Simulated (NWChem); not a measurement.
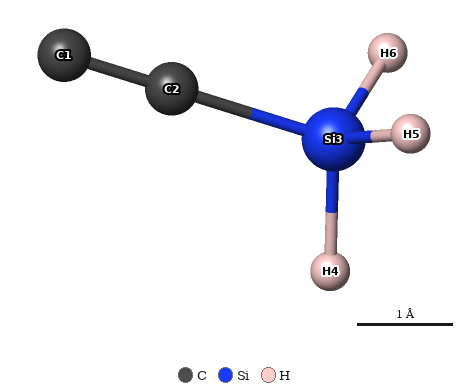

**Figure 1.** The input geometry (ball-and-stick view, seen at a tilt; atoms are numbered from 1 in the order of the input).

Property calculation, with input and output: C₂H₃Si (part 1 of 2)

C₂H₃Si, multiplicity 2, SMILES [C]#C[SiH3], computed with SVWN5/def2-TZVP, UKS (NWChem 7.3.0).

The run did not end well. The geometry comes from this level: PBE0-D4/def2-TZVP.

Input
```
start nw
title "C2H3Si SVWN5"
memory total 2200 mb

geometry noautosym nocenter noautoz
 C     1.099800   -1.943700    1.067500
 C     0.563900   -0.994100    0.538900
 Si   -0.246300    0.437400   -0.257000
 H    -1.451000   -0.035700   -0.979200
 H     0.706200    1.059100   -1.207200
 H    -0.630600    1.412800    0.790800
end

basis "ao basis" spherical bse
 * library def2-TZVP
end

dft
 xc slater vwn_5
 mult 2
 grid fine
 convergence energy 1e-08
 iterations 100
 mulliken
 noprint "final vectors analysis"
end

property
 dipole
 quadrupole
 mulliken
end

task dft property
```

Machine: 1 thread of AMD EPYC (Zen 5), 16 GiB of memory available, shared host.

Launch command:
```bash
nwchem nw.nw > nw.out
```

What the program printed
```
Northwest Computational Chemistry Package (NWChem) 7.3.0
             --------------------------------------------------------

           Job information
           ---------------

    nwchem branch   = 7.3.0
    use scalapack   = T
    input           = nw.nw
    prefix          = nw.
    data base       = ./nw.db
    status          = startup
    nproc           =        1

           Memory information
           ------------------

    heap     =     72089596 doubles =      550.0 Mbytes
    stack    =     72089601 doubles =      550.0 Mbytes
    global   =    144179200 doubles =     1100.0 Mbytes (distinct from heap & stack)
    total    =    288358397 doubles =     2200.0 Mbytes
    verify   = yes
    hardfail = no

           Directory information
           ---------------------

  0 permanent = .
  0 scratch   = .

                                NWChem Input Module
                                -------------------

                                   C2H3Si SVWN5
                                   ------------

 Scaling coordinates for geometry "geometry" by  1.889725989
 (inverse scale =  0.529177249)

                             Geometry "geometry" -> ""
                             -------------------------

 Output coordinates in angstroms (scale by  1.889725989 to convert to a.u.)

  No.       Tag          Charge          X              Y              Z
 ---- ---------------- ---------- -------------- -------------- --------------
    1 C                    6.0000     1.09980000    -1.94370000     1.06750000
    2 C                    6.0000     0.56390000    -0.99410000     0.53890000
    3 Si                  14.0000    -0.24630000     0.43740000    -0.25700000
    4 H                    1.0000    -1.45100000    -0.03570000    -0.97920000
    5 H                    1.0000     0.70620000     1.05910000    -1.20720000
    6 H                    1.0000    -0.63060000     1.41280000     0.79080000

      Atomic Mass
      -----------

      C                 12.000000
      Si                27.976930
      H                  1.007825

 Effective nuclear repulsion energy (a.u.)      76.3671384620

            Nuclear Dipole moment (a.u.)
            ----------------------------
        X                 Y               Z
 ---------------- ---------------- ----------------
     9.7483404847   -17.1341455385     8.7773992718

            XYZ format geometry
            -------------------
     6
 geometry
 C                     1.09980000    -1.94370000     1.06750000
 C                     0.56390000    -0.99410000     0.53890000
 Si                   -0.24630000     0.43740000    -0.25700000
 H                    -1.45100000    -0.03570000    -0.97920000
 H                     0.70620000     1.05910000    -1.20720000
 H                    -0.63060000     1.41280000     0.79080000

 ==============================================================================
                                internuclear distances
 ------------------------------------------------------------------------------
       center one      |      center two      | atomic units |  angstroms
 ------------------------------------------------------------------------------
    2 C                |   1 C                |     2.28988  |     1.21175
    3 Si               |   2 C                |     3.45312  |     1.82731
    4 H                |   3 Si               |     2.80081  |     1.48213
    5 H                |   3 Si               |     2.80078  |     1.48211
    6 H                |   3 Si               |     2.80099  |     1.48222
 ------------------------------------------------------------------------------
                         number of included internuclear distances:          5
 ==============================================================================

 ==============================================================================
                                 internuclear angles
 ------------------------------------------------------------------------------
        center 1       |       center 2       |       center 3       |  degrees
 ------------------------------------------------------------------------------
    1 C                |   2 C                |   3 Si               |   179.92
    2 C                |   3 Si               |   4 H                |   108.82
    2 C                |   3 Si               |   5 H                |   108.84
    2 C                |   3 Si               |   6 H                |   108.82
    4 H                |   3 Si               |   5 H                |   110.11
    4 H                |   3 Si               |   6 H                |   110.11
    5 H                |   3 Si               |   6 H                |   110.11
 ------------------------------------------------------------------------------
                            number of included internuclear angles:          7
 ==============================================================================

 Summary of "ao basis" -> "" (spherical)
 ------------------------------------------------------------------------------
       Tag                 Description            Shells   Functions and Types
 ---------------- ------------------------------  ------  ---------------------
 *                         def2-TZVP                  on all atoms

                              NWChem Property Module
                              ----------------------

                                   C2H3Si SVWN5

  itol2e modified to match energy
  convergence criterion.

                                 NWChem DFT Module
                                 -----------------

                                   C2H3Si SVWN5

                      Basis "ao basis" -> "ao basis" (spherical)
                      -----
  [basis functions not shown]

 Summary of "ao basis" -> "ao basis" (spherical)
 ------------------------------------------------------------------------------
       Tag                 Description            Shells   Functions and Types
 ---------------- ------------------------------  ------  ---------------------
 C                         def2-TZVP                11       31   5s3p2d1f
 Si                        def2-TZVP                13       37   5s5p2d1f
 H                         def2-TZVP                 4        6   3s1p

 Summary of "ao basis" -> "ao basis" (spherical)
 ------------------------------------------------------------------------------
       Tag                 Description            Shells   Functions and Types
 ---------------- ------------------------------  ------  ---------------------
 C                         def2-TZVP                11       31   5s3p2d1f
 Si                        def2-TZVP                13       37   5s5p2d1f
 H                         def2-TZVP                 4        6   3s1p

  Caching 1-el integrals

            General Information
            -------------------
          SCF calculation type: DFT
          Wavefunction type:  spin polarized.
          No. of atoms     :     6
          No. of electrons :    29
           Alpha electrons :    15
            Beta electrons :    14
          Charge           :     0
          Spin multiplicity:     2
          Use of symmetry is: off; symmetry adaption is: off
          Maximum number of iterations: 100
          AO basis - number of functions:   117
                     number of shells:    47
          Convergence on energy requested:  1.00D-08
          Convergence on density requested:  1.00D-05
          Convergence on gradient requested:  5.00D-04

              XC Information
              --------------
                        Slater Exchange Functional  1.000 local
                      VWN V Correlation Functional  1.000 local

             Grid Information
             ----------------
          Grid used for XC integration:  fine
          Radial quadrature: Mura-Knowles
          Angular quadrature: Lebedev.
          Tag              B.-S. Rad. Rad. Pts. Rad. Cut. Ang. Pts.
          ---              ---------- --------- --------- ---------
          C                   0.70       70          11.0       590
          Si                  1.10      123          11.0       770
          H                   0.35       60          11.0       590
          Grid pruning is: on
          Number of quadrature shells:   443
          Spatial weights used:  Erf1

          Convergence Information
          -----------------------
          Convergence aids based upon iterative change in
          total energy or number of iterations.
          Levelshifting, if invoked, occurs when the
          HOMO/LUMO gap drops below (HL_TOL):  1.00D-02
          DIIS, if invoked, will attempt to extrapolate
          using up to (NFOCK): 10 stored Fock matrices.

                    Damping( 0%)  Levelshifting(0.5)       DIIS
                  --------------- ------------------- ---------------
          dE  on:    start            ASAP                start
          dE off:    2 iters        100 iters           100 iters

      Screening Tolerance Information
      -------------------------------
          Density screening/tol_rho:  1.00D-11
          AO Gaussian exp screening on grid/accAOfunc:  18
          CD Gaussian exp screening on grid/accCDfunc:  20
          XC Gaussian exp screening on grid/accXCfunc:  20
          Schwarz screening/accCoul:  1.00D-09

      Superposition of Atomic Density Guess
      -------------------------------------

 Sum of atomic energies:        -365.67749450

      Non-variational initial energy
      ------------------------------

 Total energy =    -366.665734
 1-e energy   =    -654.004940
 2-e energy   =     210.972067
 HOMO         =      -0.320868
 LUMO         =       0.034699

   Time after variat. SCF:      0.4

     ---------------------------------------------
      Total Density - Mulliken Population Analysis
     ---------------------------------------------

    Atom       Charge   Shell Charges
 -----------   ------   -------------------------------------------------------
    1 C    6     6.07   0.86  1.12  0.61  0.71  0.29  0.94  1.09  0.38  0.02  0.05  0.01
    2 C    6     6.27   0.86  1.12  0.61  0.65  0.09  1.20  1.30  0.39  0.01  0.03  0.01
    3 Si  14    13.57   2.00  0.59  1.39  0.86  0.46  4.11  1.73  0.51  1.26  0.45  0.09  0.10  0.02
    4 H    1     1.03   0.23  0.54  0.26  0.01
    5 H    1     1.03   0.23  0.54  0.26  0.01
    6 H    1     1.03   0.23  0.54  0.26  0.01

     --------------------------------------------
      Spin Density - Mulliken Population Analysis
     --------------------------------------------

    Atom       Charge   Shell Charges
 -----------   ------   -------------------------------------------------------
    1 C    6     0.77   0.00 -0.00  0.04  0.07  0.13  0.23  0.23  0.05  0.00  0.00  0.00
    2 C    6     0.13   0.00 -0.00  0.01  0.00 -0.01  0.11  0.03 -0.02  0.00  0.01  0.00
    3 Si  14     0.08   0.00  0.00 -0.00  0.00 -0.00  0.00 -0.00  0.01  0.04  0.02  0.00  0.00  0.00
    4 H    1     0.01   0.00  0.00  0.00  0.00
    5 H    1     0.01   0.00  0.00  0.00  0.00
    6 H    1     0.01   0.00  0.00  0.00  0.00
   Time prior to 1st pass:      0.4

 Grid_pts file          = ./nw.gridpts.0
 Record size in doubles =  12289        No. of grid_pts per rec  =   3070
 Max. records in memory =    124        Max. recs in file   = *********

           Memory utilization after 1st SCF pass:
           Heap Space remaining (MW):       37.00            37003740
          Stack Space remaining (MW):       72.09            72088436

   convergence    iter        energy       DeltaE   RMS-Dens  Diis-err    time
 ---------------- ----- ----------------- --------- --------- ---------  ------
 d= 0,ls=0.0,diis     1   -365.3842964789 -4.42D+02  3.80D-03  3.29D-01     2.3
                                                     6.96D-03  3.00D-01
 d= 0,ls=0.5,diis     2   -365.3121015112  7.22D-02  2.19D-03  2.48D-01     4.0
                                                     2.03D-03  1.54D-01
 d= 0,ls=0.5,diis     3   -365.4154933270 -1.03D-01  1.66D-03  1.47D-02     5.8
                                                     1.34D-03  6.91D-03
 d= 0,ls=0.5,diis     4   -365.4227104174 -7.22D-03  1.25D-03  1.15D-03     7.5
                                                     8.01D-04  5.19D-04
 d= 0,ls=0.5,diis     5   -365.4235945408 -8.84D-04  7.70D-04  2.30D-04     9.2
                                                     2.97D-04  1.34D-04
  Resetting Diis
 d= 0,ls=0.5,diis     6   -365.4238420989 -2.48D-04  4.12D-04  7.30D-05    11.0
                                                     7.08D-05  3.23D-05
 d= 0,ls=0.5,diis     7   -365.4239283792 -8.63D-05  2.16D-04  2.70D-05    12.8
                                                     4.32D-05  1.11D-05
 d= 0,ls=0.5,diis     8   -365.4239669685 -3.86D-05  1.06D-04  7.24D-06    14.4
                                                     4.50D-05  1.38D-05
 d= 0,ls=0.5,diis     9   -365.4239866106 -1.96D-05  5.69D-05  4.74D-06    16.2
                                                     3.87D-05  4.68D-06
 d= 0,ls=0.5,diis    10   -365.4239978264 -1.12D-05  2.92D-05  3.15D-06    17.9
                                                     2.70D-05  3.01D-06
 d= 0,ls=0.5,diis    11   -365.4240046737 -6.85D-06  1.95D-05  1.81D-06    19.6
                                                     1.48D-05  2.02D-06
 d= 0,ls=0.5,diis    12   -365.4240089357 -4.26D-06  1.26D-05  6.60D-07    21.3
                                                     9.13D-06  1.48D-06
 d= 0,ls=0.5,diis    13   -365.4240114854 -2.55D-06  8.53D-06  3.15D-07    23.1
                                                     5.81D-06  1.05D-06
 d= 0,ls=0.5,diis    14   -365.4240131260 -1.64D-06  6.84D-06  1.84D-07    24.9
                                                     4.18D-06  7.17D-07
 d= 0,ls=0.5,diis    15   -365.4240140986 -9.73D-07  4.44D-06  1.62D-07    26.6
                                                     3.23D-06  6.12D-07
 d= 0,ls=0.5,diis    16   -365.4240147826 -6.84D-07  3.36D-06  1.13D-07    28.2
                                                     2.64D-06  4.49D-07
 d= 0,ls=0.5,diis    17   -365.4240152379 -4.55D-07  2.26D-06  9.18D-08    30.0
                                                     2.17D-06  3.35D-07
 d= 0,ls=0.5,diis    18   -365.4240155610 -3.23D-07  1.82D-06  7.03D-08    31.7
                                                     1.87D-06  2.43D-07
 d= 0,ls=0.5,diis    19   -365.4240157704 -2.09D-07  1.33D-06  7.21D-08    33.4
                                                     1.57D-06  1.94D-07
 d= 0,ls=0.5,diis    20   -365.4240159193 -1.49D-07  8.98D-07  6.75D-08    35.2
                                                     1.33D-06  1.54D-07
 d= 0,ls=0.5,diis    21   -365.4240160342 -1.15D-07  7.73D-07  5.30D-08    36.8
                                                     1.20D-06  1.15D-07
 d= 0,ls=0.5,diis    22   -365.4240161113 -7.71D-08  5.12D-07  5.00D-08    38.6
                                                     1.04D-06  9.44D-08
 d= 0,ls=0.5,diis    23   -365.4240161744 -6.31D-08  4.07D-07  3.98D-08    40.3
```

The NWChem run behind this (6 atoms in its input) lasted 3 min of wall time on one thread of AMD EPYC 9R45 (Zen 5). The machine was shared with other jobs.
